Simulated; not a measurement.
# HgTe seen along its three axes

HgTe in the orthorhombic space group Pnnm, with a = 7.202 Å, b = 8.416 Å and c = 4.394 Å. The picture shows the structure after relaxing cell and atoms with PBE.

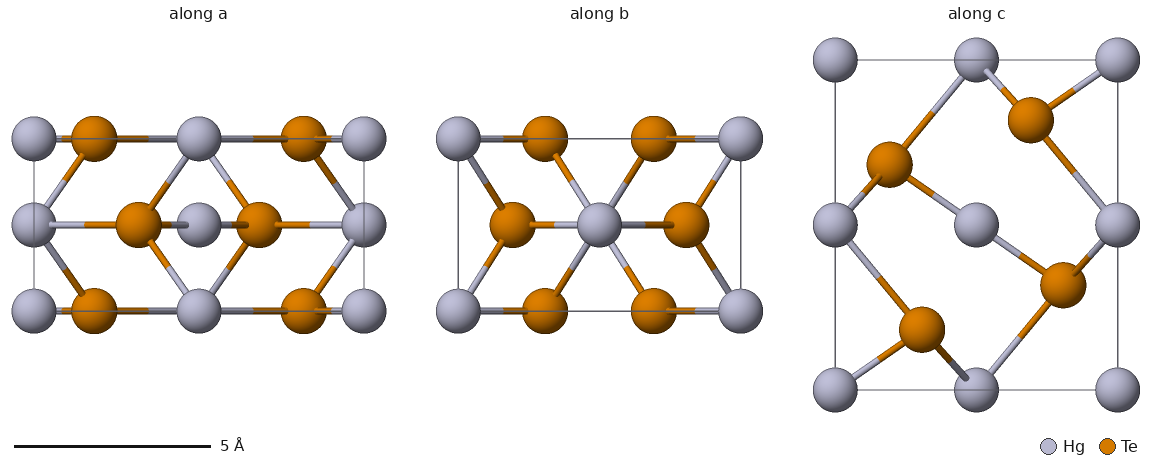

All three outlines are rectangles: b and c (8.42 by 4.39 Å) down a, a and c (7.20 by 4.39 Å) down b and a and b (7.20 by 8.42 Å) down c.

Atoms that lie behind one another merge in such a view: the 21 balls drawn show at 15 places down a, 11 places down b and 13 places down c.

This arrangement was built for the calculation; it isn't taken from a measured crystal.

Measured cost: 15 s on 4 threads of AMD EPYC 9R45 (Zen 5), shared host (cell relaxation, PBE, HgTe, 8 atoms, k-mesh 4×4×8, cutoff 420 eV).
